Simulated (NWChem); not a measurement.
**Energy and gradient calculation of AlClO**

- system: AlClO
- method: B3LYP/aug-cc-pVDZ, RKS (NWChem 7.3.0)

The geometry comes from this level: GFN2-xTB.

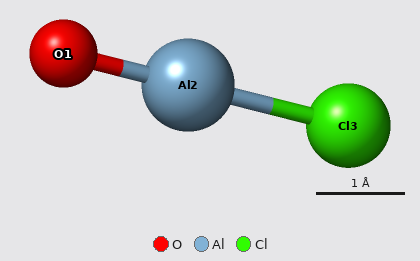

**Figure 1.** The input geometry (ball-and-stick view, seen at a tilt; atoms are numbered from 1 in the order of the input). Sticks mark near contacts. Bond lengths as drawn: Al–Cl 2.01 Å and Al–O 1.57 Å.

Key numbers

| quantity | value |
| --- | --- |
| outcome | converged |
| total energy | −777.943902 hartree |
| largest force | 2.646 eV/Å |
| hardware | 1 thread of Intel Xeon (Sapphire Rapids), 16 GiB of memory available, shared host |
| wall time | 55 s |
| peak memory | 0.12 GiB |

Input file
```python
from ase.io import read
from ase.calculators.nwchem import NWChem

mol = read('geom.xyz')

calc = NWChem(
    label='geom',
    theory='dft',
    memory='2200 mb',
    basis='aug-cc-pVDZ',
    basispar='spherical bse',
    dft={'xc': 'b3lyp', 'mult': '1', 'grid': 'xfine', 'convergence': 'energy 1e-08', 'iterations': '100', 'mulliken': None, 'print': 'low'},
)
mol.calc = calc

forces = mol.get_forces()
e = mol.get_potential_energy()
print(f"E = {e:.6f} eV")
print("forces (eV/A):")
for s, f in zip(mol.symbols, forces):
    print(f"{s:2s} {f[0]:10.5f} {f[1]:10.5f} {f[2]:10.5f}")
```

File geom.xyz
```
3
AlClO B3LYP
O      0.107470     1.694260     0.245960
Al     0.009340     0.147220     0.021380
Cl    -0.116820    -1.841490    -0.267330
```

File geom.nwi
```
title "geom"

permanent_dir geom

scratch_dir geom

start geom

geometry units angstrom nocenter noautosym noautoz
  O  1.0747000000000000e-01 1.6942600000000001e+00 2.4596000000000001e-01
  Al 9.3399999999999993e-03 1.4721999999999999e-01 2.1380000000000000e-02
  Cl -1.1681999999999999e-01 -1.8414900000000001e+00 -2.6733000000000001e-01
end

memory 2200 mb

basis spherical bse noprint
   * library aug-cc-pVDZ
end

dft
  xc b3lyp
  mult 1
  grid xfine
  convergence energy 1e-08
  iterations 100
  mulliken
  print low
end

task dft gradient
```

Launched with:
```bash
export ASE_NWCHEM_COMMAND="nwchem PREFIX.nwi > PREFIX.nwo"
python run.py
```

The program's output
```
E = -21168.931828 eV
forces (eV/A):
O     0.16578    2.61312    0.37934
Al   -0.05677   -0.89474   -0.12989
Cl   -0.10901   -1.71837   -0.24945
```

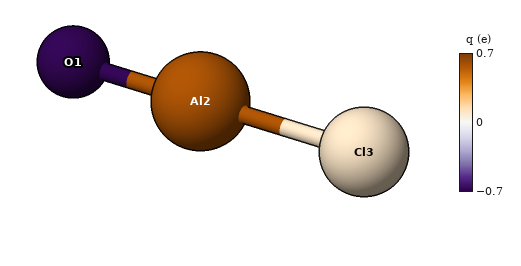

**Figure 2.** Löwdin charges, as the colour of each atom (ball-and-stick view, seen at a tilt; atoms are numbered from 1 in the order of the input). By element: O −0.67, Al +0.57 and Cl +0.10 e.
